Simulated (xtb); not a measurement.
Run report: C₃H₁₁AsSi, geometry relaxation (part 1 of 4)

C₃H₁₁AsSi, computed with GFN2-xTB (xtb 6.7.1 later snapshot).

The geometry comes from this level: GFN2-xTB.

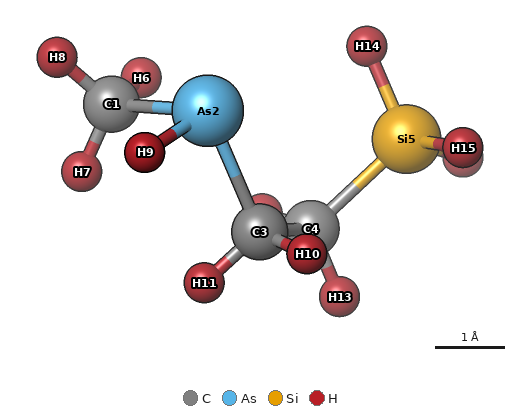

**Figure 1.** The input geometry (ball-and-stick view, seen at a tilt; atoms are numbered from 1 in the order of the input). Bond lengths as drawn: As–C 1.97 to 1.98 Å, As–H 1.51 Å, C–C 1.52 Å, C–H 1.09 to 1.10 Å, C–Si 1.90 Å and H–Si 1.47 Å.

Key numbers:

| quantity | value |
| --- | --- |
| outcome | converged |
| electrons treated | 32 |
| total energy | −16.106956 hartree |
| dispersion energy | −0.011602 hartree |
| basis functions | 43 |
| HOMO | −10.18 eV |
| LUMO | −4.86 eV |
| dipole moment | 1.66 D |
| hardware | 1 thread of Arm Neoverse V2, 24 GiB of memory available, shared host |
| peak memory | 0.073 GiB |

Input file (struc.tmol):
```
$coord
     -1.196555684852     -4.186726023631     -0.482730538536  c
      1.800757818678     -2.446193776544      0.888454737493  as
      1.724223910631      0.526817849023     -1.393805297740  c
     -0.495429498093      2.281617528351     -0.857217564653  c
     -0.622513579974      3.427717525675      2.546216980321  si
     -2.896874560006     -3.414281572929      0.386713554143  h
     -1.330272705430     -3.958466005037     -2.523067835294  h
     -1.121023331650     -6.195939531117     -0.040062193842  h
      3.646642297213     -3.869856747054     -0.770157882091  h
      3.497353933367      1.564334183226     -1.147989723449  h
      1.665547914461     -0.124646335180     -3.359271645441  h
     -2.258978609378      1.298166258573     -1.297788313348  h
     -0.407991870307      3.901717529515     -2.138432979888  h
     -1.438005991795      1.362020104324      4.215601038815  h
      1.887099405313      4.327113777429      3.307455355104  h
     -2.453979448178      5.506605235376      2.666082308406  h
$end
```

Launched with:
```bash
xtb struc.tmol --chrg 0 -o vtight > run.log 2> xtb.err
```

The program's output:
```
* xtb version 6.7.1
   ID    Z sym.   atoms
    1    6 c      1, 3, 4
    2   33 as     2
    3   14 si     5
    4    1 h      6-16

           -------------------------------------------------
          |                Calculation Setup                |
           -------------------------------------------------

          program call               : xtb struc.tmol --chrg 0 -o vtight
          coordinate file            : struc.tmol
          omp threads                :                     1

           -------------------------------------------------
          |                 G F N 2 - x T B                 |
           -------------------------------------------------

      * Hamiltonian:
        H0-scaling (s, p, d)           1.850000    2.230000    2.230000
        zeta-weighting                 0.500000
      * Dispersion:
        s8                             2.700000
        a1                             0.520000
        a2                             5.000000
        s9                             5.000000
      * Repulsion:
        kExp                           1.500000    1.000000
        rExp                           1.000000
      * Coulomb:
        alpha                          2.000000
        third order                    shell-resolved
        anisotropic                    true
        a3                             3.000000
        a5                             4.000000
        cn-shift                       1.200000
        cn-exp                         4.000000
        max-rad                        5.000000

          ...................................................
          :                      SETUP                      :
          :.................................................:
          :  # basis functions                  43          :
          :  # atomic orbitals                  41          :
          :  # shells                           23          :
          :  # electrons                        32          :
          :  max. iterations                   250          :
          :  Hamiltonian                  GFN2-xTB          :
          :  restarted?                      false          :
          :  GBSA solvation                  false          :
          :  PC potential                    false          :
          :  electronic temp.          300.0000000     K    :
          :  accuracy                    1.0000000          :
          :  -> integral cutoff          0.2500000E+02      :
          :  -> integral neglect         0.1000000E-07      :
          :  -> SCF convergence          0.1000000E-05 Eh   :
          :  -> wf. convergence          0.1000000E-03 e    :
          :  Broyden damping             0.4000000          :
          :  net charge                          0          :
          :  unpaired electrons                  0          :
          ...................................................

 iter      E             dE          RMSdq      gap      omega  full diag
   1    -16.1672971 -0.161673E+02  0.525E+00    5.80       0.0  T
   2    -16.2793592 -0.112062E+00  0.376E+00    4.63       1.0  T
   3    -16.2898956 -0.105364E-01  0.202E+00    5.08       1.0  T
   4    -16.2906286 -0.732998E-03  0.789E-01    5.33       1.0  T
   5    -16.2908333 -0.204653E-03  0.447E-01    5.33       1.0  T
   6    -16.2908459 -0.125801E-04  0.128E-01    5.32       1.0  T
   7    -16.2908610 -0.150769E-04  0.671E-02    5.32       1.0  T
   8    -16.2908629 -0.193622E-05  0.334E-02    5.32       1.0  T
   9    -16.2908639 -0.965036E-06  0.119E-02    5.32       2.1  T
  10    -16.2908639 -0.459019E-07  0.505E-03    5.32       4.9  T
  11    -16.2908639 -0.313646E-07  0.113E-03    5.32      22.2  T
  12    -16.2908639  0.177305E-08  0.752E-04    5.32      33.3  T
  13    -16.2908639 -0.287418E-08  0.279E-04    5.32      89.5  T

   *** convergence criteria satisfied after 13 iterations ***

         #    Occupation            Energy/Eh            Energy/eV
      -------------------------------------------------------------
         1        2.0000           -0.7236641             -19.6919
       ...           ...                  ...                  ...
        10        2.0000           -0.4513979             -12.2832
        11        2.0000           -0.4278457             -11.6423
        12        2.0000           -0.4271969             -11.6246
        13        2.0000           -0.4179802             -11.3738
        14        2.0000           -0.4062229             -11.0539
        15        2.0000           -0.3977292             -10.8228
        16        2.0000           -0.3740252             -10.1777 (HOMO)
        17                         -0.1786064              -4.8601 (LUMO)
        18                         -0.1756672              -4.7801
        19                         -0.1751886              -4.7671
        20                         -0.1296803              -3.5288
        21                         -0.1241941              -3.3795
       ...                                ...                  ...
        41                          1.0901369              29.6641
      -------------------------------------------------------------
                  HL-Gap            0.1954187 Eh            5.3176 eV
             Fermi-level           -0.2763158 Eh           -7.5189 eV

 SCC (total)                   0 d,  0 h,  0 min,  0.007 sec
 SCC setup                      ...        0 min,  0.000 sec (  0.972%)
 Dispersion                     ...        0 min,  0.000 sec (  0.743%)
 classical contributions        ...        0 min,  0.000 sec (  0.136%)
 integral evaluation            ...        0 min,  0.001 sec ( 12.545%)
 iterations                     ...        0 min,  0.004 sec ( 58.174%)
 molecular gradient             ...        0 min,  0.002 sec ( 26.491%)
 printout                       ...        0 min,  0.000 sec (  0.780%)

         :::::::::::::::::::::::::::::::::::::::::::::::::::::
         ::                     SUMMARY                     ::
         :::::::::::::::::::::::::::::::::::::::::::::::::::::
         :: total energy             -16.106944164948 Eh    ::
         :: gradient norm              0.000733334610 Eh/a0 ::
         :: HOMO-LUMO gap              5.317614451229 eV    ::
         ::.................................................::
         :: SCC energy               -16.290830015319 Eh    ::
         :: -> isotropic ES            0.017134278655 Eh    ::
         :: -> anisotropic ES          0.004248480247 Eh    ::
         :: -> anisotropic XC          0.007288521652 Eh    ::
         :: -> dispersion             -0.011602416036 Eh    ::
         :: repulsion energy           0.183885850371 Eh    ::
         :: add. restraining           0.000000000000 Eh    ::
         :: total charge               0.000000000000 e     ::
         :::::::::::::::::::::::::::::::::::::::::::::::::::::

      -----------------------------------------------------------
     |                   =====================                   |
     |                        A N C O P T                        |
     |                   =====================                   |
     |               Approximate Normal Coordinate               |
     |                Rational Function Optimizer                |
      -----------------------------------------------------------

          ...................................................
          :                      SETUP                      :
          :.................................................:
          :   optimization level         verytight          :
          :   max. optcycles                   320          :
          :   ANC micro-cycles                  20          :
          :   degrees of freedom                42          :
          :.................................................:
          :   RF solver                   davidson          :
          :   write xtbopt.log                true          :
          :   linear?                        false          :
          :   energy convergence         0.1000000E-06 Eh   :
          :   grad. convergence          0.2000000E-03 Eh/α :
          :   maximum RF displ.          1.0000000          :
          :   Hlow (freq-cutoff)         0.1000000E-01      :
          :   Hmax (freq-cutoff)         5.0000000          :
          :   S6 in model hess.         20.0000000          :
          ...................................................

generating ANC from exact Hessian ...
Using Lindh-Hessian (1995)
 Shifting diagonal of input Hessian by    9.5762848312882735E-003
 Lowest  eigenvalues of input Hessian
    0.000000    0.000000    0.000000    0.000000    0.000000    0.000000
    0.010000    0.010408    0.010989    0.011933    0.012544    0.014998
    0.016410    0.017450    0.018676    0.021471    0.024335    0.028552
 Highest eigenvalues
    0.925070    1.023711    1.068068    1.071408    1.080814    1.154063

........................................................................
.............................. CYCLE    1 ..............................
........................................................................

 iter      E             dE          RMSdq      gap      omega  full diag
   1    -16.2908639 -0.162909E+02  0.522E-05    5.32       0.0  T
   2    -16.2908639 -0.355627E-11  0.310E-05    5.32     806.1  T
   3    -16.2908639 -0.731859E-12  0.200E-05    5.32    1248.8  T
     SCC iter.                  ...        0 min,  0.001 sec
     gradient                   ...        0 min,  0.002 sec
 * total energy  :   -16.1069442 Eh     change       -0.2385860E-09 Eh
   gradient norm :     0.0007338 Eh/α   predicted     0.0000000E+00 (-100.00%)
   displ. norm   :     0.0186409 α      lambda       -0.2997629E-05
   maximum displ.:     0.0123315 α      in ANC's #5, #3, #2, ...

........................................................................
.............................. CYCLE    2 ..............................
........................................................................

 iter      E             dE          RMSdq      gap      omega  full diag
   1    -16.2905806 -0.162906E+02  0.145E-02    5.32       0.0  T
   2    -16.2905807 -0.259249E-07  0.781E-03    5.32       3.2  T
   3    -16.2905807  0.556425E-08  0.395E-03    5.32       6.3  T
   4    -16.2905807 -0.130602E-07  0.756E-04    5.32      33.1  T
   5    -16.2905807  0.240128E-10  0.364E-04    5.32      68.7  T
     SCC iter.                  ...        0 min,  0.002 sec
     gradient                   ...        0 min,  0.002 sec
 * total energy  :   -16.1069470 Eh     change       -0.2860026E-05 Eh
   gradient norm :     0.0002429 Eh/α   predicted    -0.1498033E-05 ( -47.62%)
   displ. norm   :     0.0331128 α      lambda       -0.2807454E-05
   maximum displ.:     0.0222627 α      in ANC's #5, #3, #2, ...

........................................................................
.............................. CYCLE    3 ..............................
........................................................................

 iter      E             dE          RMSdq      gap      omega  full diag
   1    -16.2903911 -0.162904E+02  0.209E-02    5.32       0.0  T
   2    -16.2903911 -0.157217E-07  0.119E-02    5.32       2.1  T
   3    -16.2903911  0.315328E-09  0.236E-03    5.32      10.6  T
   4    -16.2903911 -0.497112E-08  0.128E-03    5.32      19.6  T
   5    -16.2903911 -0.122959E-10  0.358E-04    5.32      69.7  T
   6    -16.2903911 -0.105228E-09  0.139E-04    5.32     179.2  T
     SCC iter.                  ...        0 min,  0.002 sec
     gradient                   ...        0 min,  0.002 sec
 * total energy  :   -16.1069496 Eh     change       -0.2533177E-05 Eh
   gradient norm :     0.0007552 Eh/α   predicted    -0.1403869E-05 ( -44.58%)
   displ. norm   :     0.0402250 α      lambda       -0.3294949E-05
   maximum displ.:     0.0253512 α      in ANC's #5, #3, #2, ...

........................................................................
.............................. CYCLE    4 ..............................
........................................................................

 iter      E             dE          RMSdq      gap      omega  full diag
   1    -16.2903996 -0.162904E+02  0.191E-02    5.32       0.0  T
   2    -16.2903997 -0.376170E-07  0.122E-02    5.31       2.0  T
   3    -16.2903997  0.804091E-08  0.412E-03    5.32       6.1  T
   4    -16.2903997 -0.231347E-07  0.217E-03    5.32      11.5  T
   5    -16.2903997 -0.108556E-08  0.799E-04    5.32      31.3  T
   6    -16.2903997 -0.738257E-09  0.227E-04    5.32     110.0  T
     SCC iter.                  ...        0 min,  0.002 sec
     gradient                   ...        0 min,  0.002 sec
 * total energy  :   -16.1069524 Eh     change       -0.2838580E-05 Eh
   gradient norm :     0.0008586 Eh/α   predicted    -0.1649030E-05 ( -41.91%)
   displ. norm   :     0.0390084 α      lambda       -0.2703550E-05
   maximum displ.:     0.0241352 α      in ANC's #5, #3, #2, ...

........................................................................
.............................. CYCLE    5 ..............................
........................................................................
```
